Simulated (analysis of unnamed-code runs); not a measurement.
# Image-charge correction for Cd_Ga in GaN, charge −1

Cd on a Ga site in GaN (F4̄3m), in a supercell of 54 atoms by PBEsol in GPAW. The plot shows how the electrostatic potential at each atom differs from that in the perfect host once the defect carries the charge −1, beside the potential of a point charge in the host's dielectric, repeated with the cell.

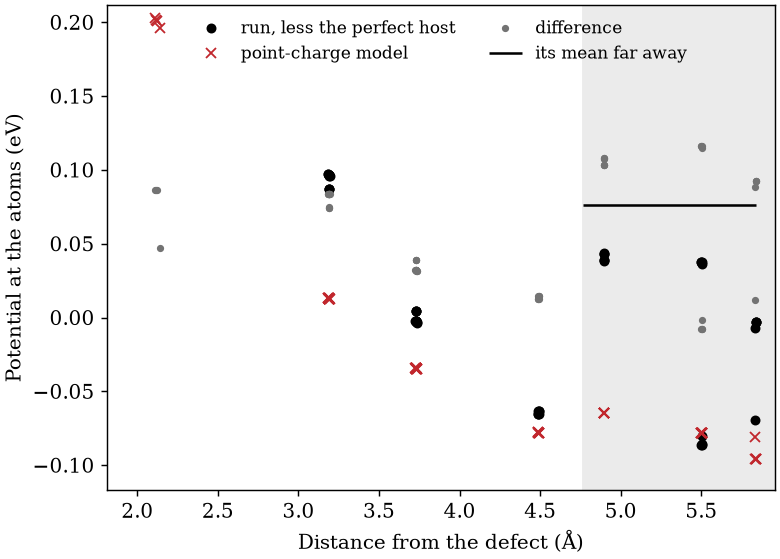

Near the defect the model needn't fit, since the charge is spread out and the atoms there have moved; far away the two should differ by a constant alone. The shaded range begins at 4.8 Å, the radius of the largest sphere that fits into the cell around the defect. Over the 19 atoms there the difference averages 0.076 eV, with a spread of 0.048 eV. The correction to the formation energy is the model's energy plus the charge times that shift: 0.232 + (−1) × (0.076) = 0.156 eV. The marks of four atoms near the defect lie partly outside the plot.

Unless a measurement is named, the values are calculated.

Wall times in the study that this comes from, which may hold more runs than are used here (PBEsol, CdGa26N27, 54 atoms), all on 4 MPI ranks of Arm Neoverse V2, shared host:

| program | run | charge | k-mesh | cutoff | wall time |
| --- | --- | --- | --- | --- | --- |
| Quantum ESPRESSO's pw.x and pp.x | relaxation of atoms and post-processing | -1 | – | 544.2 eV | 19 min |
| Quantum ESPRESSO's pw.x and pp.x | SCF and post-processing | -1 | 2×2×2 | 544.2 eV | 7.9 min |
